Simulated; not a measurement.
# Y2Ge: one candidate structure

Aim: relax Y2Ge from this start, TbCd2 type (P6/mmm, No. 191), and see where it ends.

Method: DFT PBE, scalar-relativistic, plane waves, PAW.

### Step 1. The structure to begin with

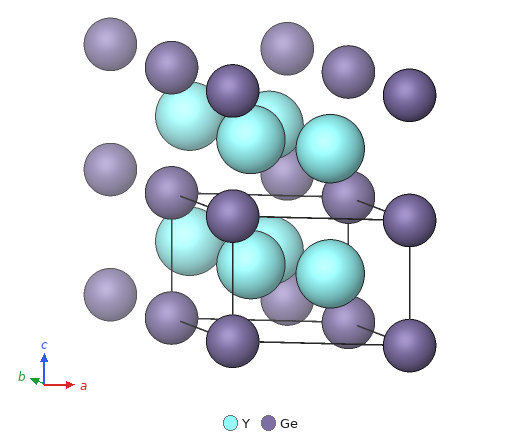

Start, viewed slightly off an axis; yttrium light teal, germanium purple. 1×2×2 cells are drawn. Atoms on the faces are drawn again on the opposite ones.

As a file:

```cif
data_structure
_symmetry_space_group_name_H-M 'P6/mmm'
_symmetry_Int_Tables_number 191
_cell_length_a 4.7645
_cell_length_b 4.7645
_cell_length_c 3.3512
_cell_angle_alpha 90.000
_cell_angle_beta 90.000
_cell_angle_gamma 120.000
_cell_volume 65.88
loop_
_atom_site_label
_atom_site_type_symbol
_atom_site_symmetry_multiplicity
_atom_site_Wyckoff_symbol
_atom_site_fract_x
_atom_site_fract_y
_atom_site_fract_z
_atom_site_occupancy
Y1 Y 2 d 0.33333 0.66667 0.50000 1
Ge1 Ge 1 a 0.00000 0.00000 0.00000 1
```

### Step 2. Quick check of gap, pressure and forces

Input file input.yaml:

```yaml
crystal:
  lattice:
    - [4.7644725684, 0.0, 0.0]
    - [-2.3822362843, 4.1261542799, 0.0]
    - [0.0, 0.0, 3.3511594382]
  atoms:
    - { symbol: "Y", position: [0.3333333333, 0.6666666667, 0.5] }
    - { symbol: "Y", position: [0.6666666667, 0.3333333333, 0.5] }
    - { symbol: Ge, position: [0.0, 0.0, 0.0] }
basis:
  ecutwfc: 420
kpoints:
  mp_grid: { grid: [6, 6, 6] }
hamiltonian:
  xc: pbe
scf:
  occupations: { method: gaussian, width: 0.1 }
  lower_state_search: "off"
output:
  forces: true
  stress: true
  eigenvalues: true
```

Started as:

```sh
$ dft run input.yaml --threads 1 --pin off --max-ram 2560MiB --backend cpu --events-out ev --progress --plain --runs-dir out
```

The program printed, shortened:

```text
Warning: RAYON_NUM_THREADS=1 ignored (pool sized by the plan → 1); use --threads N
[...]
Pseudopotentials: kind: paw
Pseudopotential: Y, paw, valence charge 11, recommended cutoff 420 eV (normal), Y.paw
Pseudopotential: Ge, paw, valence charge 14, recommended cutoff 420 eV (normal), Ge.paw
Functional definition: PBE
[...]
Crystal: 3 atoms, lattice volume = 65.880 Å³
Basis set: ecut = 420 eV, 1277 PW (Γ), exchange–correlation on 64×64×48 points (8 copies of the dense FFT grid, shifted against one another)
Bands: 22, of which v1, the nominal top of the filled ones, is band 18 counted from 1 (17 counted from 0)
Symmetry: 24 space group operations
Space group: P6/mmm (ITA 191), of the structure as read, at distance tolerance 4.0e-5 Å
[...]
SCF iter   7: F=-11991.753137 eV  HF=-11991.753137 eV  |F-HF|=5.48e-9  |Δ(HF+E_count)|=   2.37e-7  Δρ=5.02e-6  dr2=1.60e-8  ethr=2.78e-10  ⟨swp⟩=3.3  Hψ=2364  notcnv=0
[...]
SCF converged after 7 iterations
Free energy (F): -11991.753137 eV
[...]
E sigma→0 (E₀):  -11991.744704 eV
Entropy (-TS):   -0.016866 eV (-5.622 meV/atom)
Fermi energy:    13.246455 eV
[...]
--- Forces (eV/Å), atoms counted from 1 ---
  atom   1  Y     -0.00000000     0.00000000    -0.00000000
  atom   2  Y     -0.00000000    -0.00000000     0.00000000
  atom   3  Ge     0.00000000    -0.00000000     0.00000000
[...]
--- Stress (GPa, compression-positive) ---
       11.739270       0.000000       0.000000
        0.000000      11.739270      -0.000000
        0.000000      -0.000000      -4.989831
  P = ⅓ Tr σ = 6.1629 GPa (61.629 kbar)
--- Band table (eV; the first three rows and the last of 28) ---
[... band rows left out ...]
[...]
```

Run time: 1.3 s. Hardware: 1 thread of Intel Xeon 6975P-C (Granite Rapids), shared host; peak memory 0.39 GiB.

From the probe: pressure 6.2 GPa, largest force 0.00 eV/Å, gap on this mesh none (metal). Stress or forces are large, so a loose relaxation on a coarse mesh comes first.

### Step 3. Rough relaxation on the coarse mesh

input.yaml, as its differences from that of step 2:

```diff
@@ -22 +22,6 @@
   eigenvalues: true
+relax:
+  adjacent_minimum: "off"
+  f_tol: 0.04
+  max_steps: 70
+  cell: { stress_tol: 0.4 }
```

Started as:

```sh
$ dft run input.yaml --threads 1 --pin off --max-ram 2560MiB --backend cpu --events-out ev --progress --plain --runs-dir out
```

The program printed:

```text
Warning: RAYON_NUM_THREADS=1 ignored (pool sized by the plan → 1); use --threads N
Engine: dft, x86_64-unknown-linux-gnu
Pseudopotentials: kind: paw
Pseudopotential: Y, paw, valence charge 11, recommended cutoff 420 eV (normal), Y.paw
Pseudopotential: Ge, paw, valence charge 14, recommended cutoff 420 eV (normal), Ge.paw
Functional definition: PBE
  parameter kappa = 0.804
  parameter beta = 0.06672455060314922
  exchange = pbe_x(kappa = kappa, mu = beta*pi^2/3)
  correlation = pbe_c(beta = beta)
Crystal: 3 atoms, lattice volume = 65.880 Å³
Basis set: ecut = 420 eV, 1277 PW (Γ), exchange–correlation on 64×64×48 points (8 copies of the dense FFT grid, shifted against one another)
Bands: 22, of which v1, the nominal top of the filled ones, is band 18 counted from 1 (17 counted from 0)
Symmetry: 24 space group operations
Space group: P6/mmm (ITA 191), of the structure as read, at distance tolerance 4.0e-5 Å
k-points: 28 of 216
Non-local potential: Y, projectors of the file, l = 0: 3, l = 1: 2, l = 2: 2, l = 3: 1
Non-local potential: Ge, projectors of the file, l = 0: 2, l = 1: 2, l = 2: 3, l = 3: 1
PAW form: soft (Blöchl's): semilocal exchange-correlation on the pseudo side does not see the compensation charge
PAW one-centre angular grid: Y, 590 points (default); XC on 64 Gauss nodes
PAW one-centre angular grid: Ge, 590 points (default); XC on 64 Gauss nodes
Initial density: superposition of atomic densities (neutral atoms: chi_scale 0, normalization atom), corrected by the library's trained network
Initial wavefunctions: pseudopotential atomic-orbital guess
Functional: x = pbe(κ = 0.804, μ = 0.2195149727645171), c = pbe(β = 0.06672455060314922)
SCF iter   1: F=—  HF=-11991.766287 eV  |F-HF|=—  |Δ(HF+E_count)|=         —  Δρ=6.05e-3  dr2=4.91e-2  ethr=1.77e-3  ⟨swp⟩=5.2  Hψ=2486  notcnv=0
preconditioner: auto → Kerker (q_TF=auto, 2.467 Å⁻¹)  [metal: Δε(μ)=0.128 eV  Ē_g=18.593 eV  σ=0.100 eV  W_gap=0.47  n_scr=20 (ndim 8)  ℏωp=25.9 eV  f_vac=0.000  D(μ)=3.33/eV (n_scr^D=26)]
SCF iter   2: F=—  HF=-11991.756806 eV  |F-HF|=—  |Δ(HF+E_count)|=   9.48e-3  Δρ=3.54e-3  dr2=1.60e-2  ethr=1.37e-4  ⟨swp⟩=1.1  Hψ=842  notcnv=0
SCF iter   3: F=—  HF=-11991.753357 eV  |F-HF|=—  |Δ(HF+E_count)|=   3.45e-3  Δρ=8.31e-4  dr2=3.56e-4  ethr=4.43e-5  ⟨swp⟩=2.1  Hψ=769  notcnv=0  defer=1
SCF iter   4: F=—  HF=-11991.753157 eV  |F-HF|=—  |Δ(HF+E_count)|=   1.99e-4  Δρ=3.61e-4  dr2=7.44e-5  ethr=9.88e-7  ⟨swp⟩=2.0  Hψ=1032  notcnv=0  defer=1
SCF iter   5: F=—  HF=-11991.753138 eV  |F-HF|=—  |Δ(HF+E_count)|=   1.92e-5  Δρ=9.26e-5  dr2=5.29e-6  ethr=2.07e-7  ⟨swp⟩=2.0  Hψ=938  notcnv=0  defer=1
SCF iter   6: F=—  HF=-11991.753137 eV  |F-HF|=—  |Δ(HF+E_count)|=   9.72e-7  Δρ=4.18e-5  dr2=1.04e-6  ethr=1.47e-8  ⟨swp⟩=3.0  Hψ=1071  notcnv=0  defer=1
SCF iter   7: F=-11991.753137 eV  HF=-11991.753137 eV  |F-HF|=5.48e-9  |Δ(HF+E_count)|=   2.36e-7  Δρ=5.02e-6  dr2=1.60e-8  ethr=2.78e-10  ⟨swp⟩=3.2  Hψ=2358  notcnv=0
SCF 1 converged in 7 iterations: F = -11991.753137 eV  dr2 = 1.60e-8
relax step   1: F+E_penalty+E_count = -11991.75313703 eV  Δ(F+E_penalty+E_count) = +0.000e0 eV  max|allowed force component| = 2.776e-17 eV/Å  Δτ_max = 0.0000 Å  P = +6.163 GPa  Ω = 65.880 Å³  (7 SCF iters, dr2 threshold 1.00e-7 eV, accepted)
Crystal: 3 atoms, lattice volume = 69.940 Å³
Basis set: ecut = 420 eV, 1385 PW (Γ), exchange–correlation on 64×64×48 points (8 copies of the dense FFT grid, shifted against one another)
Initial density: handed on by an earlier stage of this run
Initial wavefunctions: those handed on with the density
iter 1 solved again at ethr=3.53e-4 eV; its pass at ethr=3.10e-3 eV (dr2=1.27e-1 eV) is discarded
SCF iter   1: F=—  HF=-11992.128555 eV  |F-HF|=—  |Δ(HF+E_count)|=         —  Δρ=1.04e-2  dr2=1.29e-1  ethr=3.53e-4  ⟨swp⟩=1.0  Hψ=3840  notcnv=0
preconditioner: auto → Kerker (q_TF=auto, 2.442 Å⁻¹)  [metal: Δε(μ)=0.019 eV  Ē_g=18.538 eV  σ=0.100 eV  W_gap=0.11  n_scr=20 (ndim 8)  ℏωp=25.1 eV  f_vac=0.000  D(μ)=4.53/eV (n_scr^D=44)]
SCF iter   2: F=—  HF=-11992.103052 eV  |F-HF|=—  |Δ(HF+E_count)|=   2.55e-2  Δρ=6.04e-3  dr2=4.40e-2  ethr=3.53e-4  ⟨swp⟩=1.0  Hψ=616  notcnv=0
SCF iter   3: F=—  HF=-11992.091160 eV  |F-HF|=—  |Δ(HF+E_count)|=   1.19e-2  Δρ=1.11e-3  dr2=7.36e-4  ethr=1.22e-4  ⟨swp⟩=2.6  Hψ=1106  notcnv=0
SCF iter   4: F=—  HF=-11992.090521 eV  |F-HF|=—  |Δ(HF+E_count)|=   6.39e-4  Δρ=5.17e-4  dr2=1.93e-4  ethr=2.04e-6  ⟨swp⟩=2.0  Hψ=1034  notcnv=0
SCF iter   5: F=—  HF=-11992.090498 eV  |F-HF|=—  |Δ(HF+E_count)|=   2.27e-5  Δρ=1.03e-4  dr2=1.28e-5  ethr=5.35e-7  ⟨swp⟩=2.2  Hψ=721  notcnv=0
SCF iter   6: F=—  HF=-11992.090497 eV  |F-HF|=—  |Δ(HF+E_count)|=   1.36e-6  Δρ=2.34e-5  dr2=3.48e-7  ethr=3.54e-8  ⟨swp⟩=2.0  Hψ=739  notcnv=0
SCF iter   7: F=-11992.090497 eV  HF=-11992.090497 eV  |F-HF|=2.52e-9  |Δ(HF+E_count)|=   4.42e-8  Δρ=4.90e-6  dr2=1.89e-8  ethr=8.33e-10  ⟨swp⟩=5.0  Hψ=2498  notcnv=0
SCF 2 converged in 7 iterations: F = -11992.090497 eV  dr2 = 1.89e-8
relax step   2: F+E_penalty+E_count = -11992.09049697 eV  Δ(F+E_penalty+E_count) = -3.374e-1 eV  max|allowed force component| = 4.009e-17 eV/Å  Δτ_max = 0.0000 Å  P = +1.780 GPa  Ω = 69.940 Å³  energy of the carried Pulay correction = -3.105e-4 eV  (7 SCF iters, dr2 threshold 3.00e-7 eV, accepted)
Crystal: 3 atoms, lattice volume = 71.480 Å³
Basis set: ecut = 420 eV, 1409 PW (Γ), exchange–correlation on 64×64×48 points (8 copies of the dense FFT grid, shifted against one another)
iter 1 solved again at ethr=6.40e-5 eV; its pass at ethr=3.10e-3 eV (dr2=2.30e-2 eV) is discarded
SCF iter   1: F=—  HF=-11992.139535 eV  |F-HF|=—  |Δ(HF+E_count)|=         —  Δρ=4.42e-3  dr2=2.35e-2  ethr=6.40e-5  ⟨swp⟩=1.0  Hψ=3654  notcnv=0
preconditioner: auto → none  [metal: Δε(μ)=0.007 eV  Ē_g=18.487 eV  σ=0.100 eV  W_gap=0.04  n_scr=8 (ndim 8)  ℏωp=24.8 eV  f_vac=0.000  D(μ)=4.73/eV (n_scr^D=44)]
SCF iter   2: F=—  HF=-11992.132616 eV  |F-HF|=—  |Δ(HF+E_count)|=   6.92e-3  Δρ=1.18e-3  dr2=5.90e-4  ethr=6.40e-5  ⟨swp⟩=2.1  Hψ=871  notcnv=0
SCF iter   3: F=—  HF=-11992.132566 eV  |F-HF|=—  |Δ(HF+E_count)|=   4.93e-5  Δρ=4.19e-4  dr2=4.82e-5  ethr=1.64e-6  ⟨swp⟩=2.8  Hψ=1090  notcnv=0
SCF iter   4: F=—  HF=-11992.132582 eV  |F-HF|=—  |Δ(HF+E_count)|=   1.54e-5  Δρ=8.10e-5  dr2=1.95e-6  ethr=1.34e-7  ⟨swp⟩=2.4  Hψ=1122  notcnv=0
iter 5 did not close the SCF: its close was put off for the readings that it lacked (scf_convergence_deferred on its scf_iter line)
SCF iter   5: F=-11992.132582 eV  HF=-11992.132582 eV  |F-HF|=7.59e-8  |Δ(HF+E_count)|=   5.10e-7  Δρ=1.36e-5  dr2=1.15e-7  ethr=5.41e-9  ⟨swp⟩=2.0  Hψ=1045  notcnv=0
SCF iter   6: F=-11992.132582 eV  HF=-11992.132582 eV  |F-HF|=3.81e-9  |Δ(HF+E_count)|=   8.00e-9  Δρ=6.03e-6  dr2=2.16e-8  ethr=3.20e-10  ⟨swp⟩=2.1  Hψ=2338  notcnv=0
SCF 3 converged in 6 iterations: F = -11992.132582 eV  dr2 = 2.16e-8
relax step   3: F+E_penalty+E_count = -11992.13258215 eV  Δ(F+E_penalty+E_count) = -4.209e-2 eV  max|allowed force component| = 8.172e-17 eV/Å  Δτ_max = 0.0000 Å  P = +0.762 GPa  Ω = 71.480 Å³  energy of the carried Pulay correction = -4.233e-4 eV  (6 SCF iters, dr2 threshold 3.00e-7 eV, accepted)
Crystal: 3 atoms, lattice volume = 72.924 Å³
iter 1 solved again at ethr=1.20e-5 eV; its pass at ethr=3.10e-3 eV (dr2=4.33e-3 eV) is discarded
SCF iter   1: F=—  HF=-11992.137462 eV  |F-HF|=—  |Δ(HF+E_count)|=         —  Δρ=1.49e-3  dr2=4.38e-3  ethr=1.20e-5  ⟨swp⟩=1.8  Hψ=3496  notcnv=0
preconditioner: auto → Kerker (q_TF=auto, 2.425 Å⁻¹)  [metal: Δε(μ)=0.022 eV  Ē_g=4.418 eV  σ=0.100 eV  W_gap=0.13  n_scr=20 (ndim 8)  ℏωp=13.8 eV  f_vac=0.000  D(μ)=4.56/eV (n_scr^D=44)]
SCF iter   2: F=—  HF=-11992.136631 eV  |F-HF|=—  |Δ(HF+E_count)|=   8.30e-4  Δρ=7.91e-4  dr2=1.07e-3  ethr=1.20e-5  ⟨swp⟩=2.0  Hψ=685  notcnv=0
SCF iter   3: F=—  HF=-11992.136375 eV  |F-HF|=—  |Δ(HF+E_count)|=   2.56e-4  Δρ=2.45e-4  dr2=4.89e-5  ethr=2.97e-6  ⟨swp⟩=2.0  Hψ=1052  notcnv=0
SCF iter   4: F=—  HF=-11992.136363 eV  |F-HF|=—  |Δ(HF+E_count)|=   1.23e-5  Δρ=7.94e-5  dr2=3.45e-6  ethr=1.36e-7  ⟨swp⟩=2.0  Hψ=1051  notcnv=0
SCF iter   5: F=-11992.136363 eV  HF=-11992.136363 eV  |F-HF|=9.77e-8  |Δ(HF+E_count)|=   2.67e-8  Δρ=1.73e-5  dr2=1.82e-7  ethr=8.33e-10  ⟨swp⟩=3.3  Hψ=2621  notcnv=0
SCF 4 converged in 5 iterations: F = -11992.136363 eV  dr2 = 1.82e-7
relax step   4: F+E_penalty+E_count = -11992.13636296 eV  Δ(F+E_penalty+E_count) = -3.781e-3 eV  max|allowed force component| = 7.710e-17 eV/Å  Δτ_max = 0.0000 Å  P = -0.109 GPa  Ω = 72.924 Å³  energy of the carried Pulay correction = -5.275e-4 eV  (5 SCF iters, dr2 threshold 3.00e-7 eV, accepted)
Crystal: 3 atoms, lattice volume = 72.772 Å³
iter 1 solved again at ethr=1.16e-6 eV; its pass at ethr=3.10e-3 eV (dr2=4.19e-4 eV) is discarded
SCF iter   1: F=—  HF=-11992.136985 eV  |F-HF|=—  |Δ(HF+E_count)|=         —  Δρ=6.08e-4  dr2=6.12e-4  ethr=1.16e-6  ⟨swp⟩=2.2  Hψ=3296  notcnv=0
preconditioner: auto → none  [metal: Δε(μ)=0.023 eV  Ē_g=18.428 eV  σ=0.100 eV  W_gap=0.13  n_scr=8 (ndim 8)  ℏωp=24.6 eV  f_vac=0.000  D(μ)=4.70/eV (n_scr^D=44)]
SCF iter   2: F=—  HF=-11992.136820 eV  |F-HF|=—  |Δ(HF+E_count)|=   1.65e-4  Δρ=1.60e-4  dr2=1.90e-5  ethr=1.16e-6  ⟨swp⟩=2.1  Hψ=805  notcnv=0
SCF iter   3: F=—  HF=-11992.136835 eV  |F-HF|=—  |Δ(HF+E_count)|=   1.52e-5  Δρ=7.02e-5  dr2=1.93e-6  ethr=5.28e-8  ⟨swp⟩=2.0  Hψ=1082  notcnv=0
SCF iter   4: F=—  HF=-11992.136835 eV  |F-HF|=—  |Δ(HF+E_count)|=   7.62e-8  Δρ=3.10e-5  dr2=4.58e-7  ethr=5.37e-9  ⟨swp⟩=2.0  Hψ=1008  notcnv=0
iter 5 did not close the SCF: its close was put off for the readings that it lacked (scf_convergence_deferred on its scf_iter line)
SCF iter   5: F=-11992.136835 eV  HF=-11992.136835 eV  |F-HF|=3.38e-9  |Δ(HF+E_count)|=   3.54e-9  Δρ=8.48e-6  dr2=3.06e-8  ethr=1.27e-9  ⟨swp⟩=2.0  Hψ=1063  notcnv=0
SCF iter   6: F=-11992.136835 eV  HF=-11992.136835 eV  |F-HF|=2.64e-10  |Δ(HF+E_count)|=   6.53e-9  Δρ=1.16e-6  dr2=4.48e-10  ethr=8.51e-11  ⟨swp⟩=2.0  Hψ=1869  notcnv=0
SCF 5 converged in 6 iterations: F = -11992.136835 eV  dr2 = 4.48e-10
relax step   5: F+E_penalty+E_count = -11992.13683468 eV  Δ(F+E_penalty+E_count) = -4.717e-4 eV  max|allowed force component| = 5.320e-17 eV/Å  Δτ_max = 0.0000 Å  P = -0.001 GPa  Ω = 72.772 Å³  energy of the carried Pulay correction = -5.164e-4 eV  (6 SCF iters, dr2 threshold 3.00e-7 eV, accepted)
Basis set: ecut = 420 eV, 1409 PW (Γ), exchange–correlation on 72×72×48 points (8 copies of the dense FFT grid, shifted against one another)
Initial wavefunctions: pseudopotential atomic-orbital guess (no wavefunctions were taken with the density)
iter 1 solved again at ethr=2.43e-7 eV; its pass at ethr=3.10e-3 eV (dr2=8.74e-5 eV) is discarded
SCF iter   1: F=—  HF=-11992.129699 eV  |F-HF|=—  |Δ(HF+E_count)|=         —  Δρ=1.78e-3  dr2=5.37e-5  ethr=2.43e-7  ⟨swp⟩=2.9  Hψ=4045  notcnv=0
preconditioner: auto → none  [metal: Δε(μ)=0.018 eV  Ē_g=18.433 eV  σ=0.100 eV  W_gap=0.10  n_scr=8 (ndim 8)  ℏωp=24.6 eV  f_vac=0.000  D(μ)=4.73/eV (n_scr^D=44)]
SCF iter   2: F=—  HF=-11992.136294 eV  |F-HF|=—  |Δ(HF+E_count)|=   6.59e-3  Δρ=8.90e-4  dr2=1.42e-5  ethr=1.49e-7  ⟨swp⟩=2.1  Hψ=792  notcnv=0
SCF iter   3: F=—  HF=-11992.138393 eV  |F-HF|=—  |Δ(HF+E_count)|=   2.10e-3  Δρ=1.19e-4  dr2=2.89e-6  ethr=3.96e-8  ⟨swp⟩=2.0  Hψ=1057  notcnv=0
SCF iter   4: F=—  HF=-11992.138425 eV  |F-HF|=—  |Δ(HF+E_count)|=   3.22e-5  Δρ=7.25e-6  dr2=2.14e-8  ethr=8.02e-9  ⟨swp⟩=2.0  Hψ=1054  notcnv=0
iter 5 did not close the SCF: its close was put off for the readings that it lacked (scf_convergence_deferred on its scf_iter line)
SCF iter   5: F=-11992.138425 eV  HF=-11992.138425 eV  |F-HF|=9.57e-10  |Δ(HF+E_count)|=   7.64e-8  Δρ=1.35e-6  dr2=9.89e-10  ethr=5.95e-11  ⟨swp⟩=2.4  Hψ=1013  notcnv=0
SCF iter   6: F=-11992.138425 eV  HF=-11992.138425 eV  |F-HF|=7.46e-11  |Δ(HF+E_count)|=   1.38e-9  Δρ=3.27e-7  dr2=2.69e-11  ethr=2.75e-12  ⟨swp⟩=2.0  Hψ=2298  notcnv=0
SCF 6 converged in 6 iterations: F = -11992.138425 eV  dr2 = 2.69e-11
relax step   6: F+E_penalty+E_count = -11992.13842487 eV  Δ(F+E_penalty+E_count) = -1.590e-3 eV  max|allowed force component| = 5.320e-17 eV/Å  Δτ_max = 0.0000 Å  P = +0.046 GPa  Ω = 72.772 Å³  stress off target by 6.70e-2 GPa  SCF on the basis re-selected at this cell (its energy is not comparable with the rows above)  (6 SCF iters)
basis re-selected at this cell: Δ(F+E_penalty+E_count) = -1.590e-3 eV, ΔP = +0.047 GPa vs the last step (what re-selecting the basis moved, of the pressure what is left beyond the Pulay correction that the steps carried, after the strain that the cell walked since its last selection, with what the two solves' SCF thresholds leave and, on support functions, any second-order correction that the steps lacked; it is no measure of the basis error at this ecutwfc). The dense FFT grid was sized anew with the basis: this SCF ran on 36×36×24 points, the steps before it on 32×32×24, so part of this shift can come from that change (see relax.cell in the input reference). This SCF's stress stands 6.70e-2 GPa from its target on what of the cell is left free (relax.cell.stress_tol is 4.00e-1 GPa) and its largest allowed force component is 5.32e-17 eV/Å (relax.f_tol is 4.00e-2 eV/Å): within both
SCF converged after 6 iterations
Free energy (F): -11992.138425 eV
Harris-Foulkes:  -11992.138425 eV  (|F-HF|=7.46e-11)
Internal energy: -11992.114788 eV  (E = F + TS)
E sigma→0 (E₀):  -11992.126606 eV
Entropy (-TS):   -0.023637 eV (-7.879 meV/atom)
Fermi energy:    11.799946 eV
--- Per-component energies (eV) ---
  E_band       = -296.580411
  E_kinetic    = 726.600369
  E_local      = -3385.191517  (includes V_loc(G=0)·N_el)
  E_nonlocal   = 518.806131
  E_hartree    = 1363.537038
  E_xc         = -423.649332
  E_vxc        = -464.862405  (∫ρ·V_xc dr)
  E_paw        = -7670.598865  (= ΣΔE_a)
  E_vpaw       = -419.007449  (= ΣTr[D̂ρ^β])
  E_aug_tail   = 0.000316  (compensation charges beyond the density's cutoff)
  E_ewald      = -3121.618928
  E_smearing   = -0.023637  (= −TS)
  E_closure    = 0.000000  (closes the sum)
  Σ components = -11992.138425   (vs F -11992.138425, Δ=0.00e0)
--- Forces (eV/Å), atoms counted from 1 ---
  atom   1  Y      0.00000000    -0.00000000     0.00000000
  atom   2  Y      0.00000000     0.00000000    -0.00000000
  atom   3  Ge     0.00000000     0.00000000     0.00000000
  max |Σ_I F_I| component: 1.16e-17 eV/Å
--- Stress (GPa, compression-positive) ---
        0.066986       0.000000      -0.000000
        0.000000       0.066986       0.000000
       -0.000000       0.000000       0.004068
  P = ⅓ Tr σ = 0.0460 GPa (0.460 kbar)
--- Band table (eV; the first three rows and the last of 28) ---
  k-point 0: bands = ["-31.0525", "-30.7663", "-12.8166", "-12.7704", "-12.7704", "-12.7344", "-12.7344", "-11.5458", "-11.5458", "-10.5800", "-10.5743", "-10.5743", "-10.3423", "2.2208", "9.1438", "9.1438", "10.0683", "12.0685", "12.4008", "12.8299", "12.8299", "14.9380"]
  k-point 1: bands = ["-31.0293", "-30.7449", "-12.8041", "-12.7755", "-12.7755", "-12.7322", "-12.7322", "-11.5172", "-11.5172", "-10.8240", "-10.5527", "-10.5505", "-10.5505", "2.6327", "9.4220", "9.4220", "10.8677", "11.8237", "12.2089", "12.2089", "13.1479", "14.1447"]
  k-point 2: bands = ["-30.9824", "-30.7019", "-12.7856", "-12.7856", "-12.7794", "-12.7280", "-12.7280", "-11.4588", "-11.4588", "-11.2823", "-10.9531", "-10.5025", "-10.5025", "3.7531", "9.1929", "10.1644", "10.1644", "10.9601", "10.9601", "13.2863", "13.7053", "13.7053"]
  k-point 27: bands = ["-30.8213", "-30.8213", "-12.7906", "-12.7906", "-12.7651", "-12.7272", "-12.7272", "-11.5623", "-11.3209", "-11.3209", "-10.9584", "-10.9584", "-10.3311", "4.5046", "8.2549", "9.4938", "9.4938", "11.5298", "12.3982", "12.3982", "13.1391", "14.5473"]
--- Relaxed structure (5 steps of the walk, 5 accepted, 1 SCFs on fresh bases) ---
  F+E_penalty+E_count = -11992.13842487 eV   max|allowed force component| = 5.320e-17 eV/Å   (the final SCF, on the basis selected at the relaxed cell)
  cell:  # Å, volume = 72.7717 Å³
    - [5.142440489936395, 6.23149644356524e-11, 2.426745657643705e-18]
    - [-2.571220245022164, 4.453484101703456, -1.2133728288473149e-18]
    - [1.7068860189541474e-18, 3.895187842740433e-33, 3.1775559081885216]
  atoms:
    - { symbol: Y, position: [0.3333333333333333, 0.6666666666666666, 0.49999999999999994] }
    - { symbol: Y, position: [0.6666666666666665, 0.3333333333333333, 0.49999999999999994] }
    - { symbol: Ge, position: [2.5764881537315446e-34, 2.2560138972915847e-34, -1.8546030753437107e-68] }
```

Wall time 7.8 s (1 thread of Intel Xeon 6975P-C (Granite Rapids), shared host); peak memory 0.41 GiB.

Step by step:

```
step  energy from step 1 (eV/cell)  largest force component (eV/Å)  pressure (GPa)  volume (Å³)
   1                        0.0000                          0.0000            6.16        65.88
   2                       -0.3374                          0.0000            1.78        69.94
   3                       -0.3794                          0.0000            0.76        71.48
   4                       -0.3832                          0.0000           -0.11        72.92
   5                       -0.3837                          0.0000            0.00        72.77
   6                       -0.3853                          0.0000            0.05        72.77
```

Step 1 is the start. Step 6 repeats the geometry before it on a plane-wave basis chosen anew for that cell, so its energy need not be comparable with the rows above.

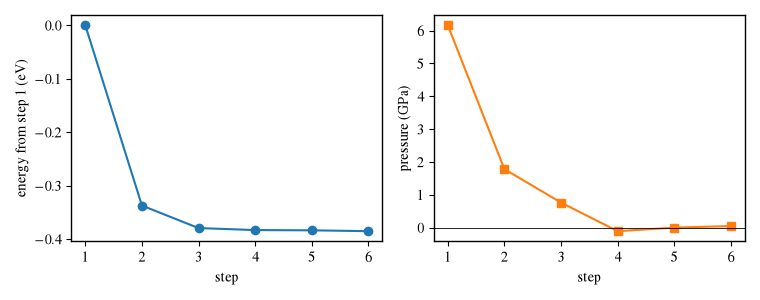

Energy and pressure along the relaxation.

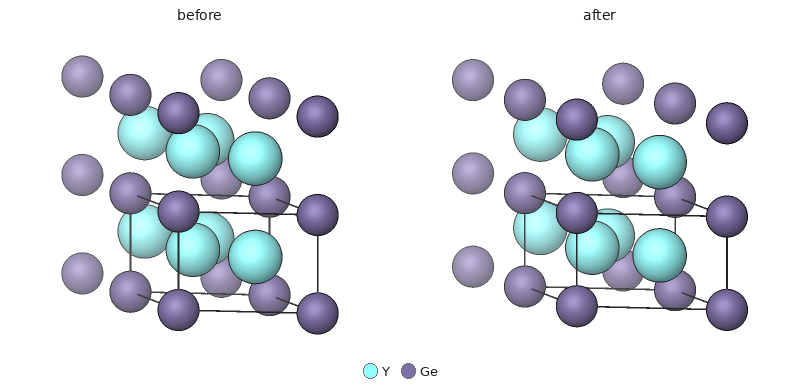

Before and after, at one scale.

|  | before | after | change |
| --- | --- | --- | --- |
| a (Å) | 4.764 | 5.142 | +7.9 % |
| b (Å) | 4.764 | 5.142 | +7.9 % |
| c (Å) | 3.351 | 3.178 | -5.2 % |
| volume (Å³/atom) | 21.96 | 24.26 | +10.5 % |
| shortest distance (Å) | 2.751 | 2.969 | +7.9 % |
| space group (0.01 Å) | P6/mmm | P6/mmm | same |

Forces and stress were held to the start's 24 operations: a distortion of lower symmetry was not tested.

[end of part 1 of 2]
